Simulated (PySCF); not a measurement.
| atom | x (Å) | y (Å) | z (Å) |
| --- | --- | --- | --- |
| At | 0.0000 | 0.0000 | -0.7013 |
| Se | 0.0000 | 0.0000 | 1.8427 |

Core potentials replace the inner electrons of At.

Method: PySCF 2.14.0, PBE0/def2-TZVPP, non-relativistic Hamiltonian with scalar-relativistic core potentials where named, at a bond length of 2.544 Å.

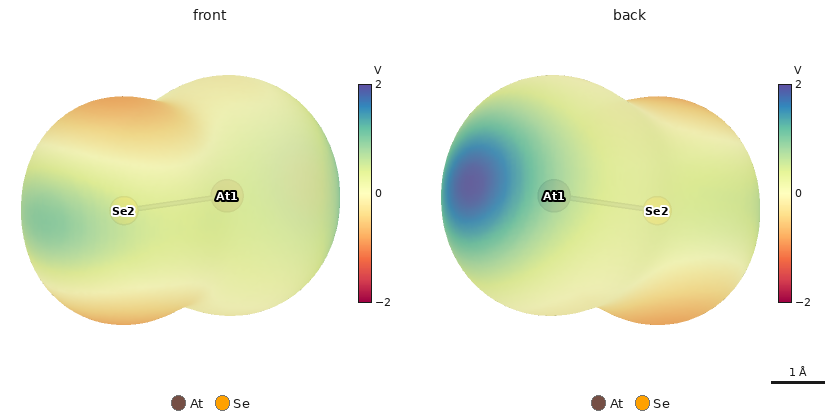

AtSe (doublet). The molecular electrostatic potential painted on the density surface at 0.002 e/bohr³, seen from the front and from behind; the colour scale runs from red (negative) to blue (positive).

**Which sites attract a positive test charge, and which a negative one?**

A positive charge is drawn to the negative regions and a negative charge to the positive ones. The most negative region (about −0.7 V) lies over Se2, the most positive (about +1.9 V) over At1.
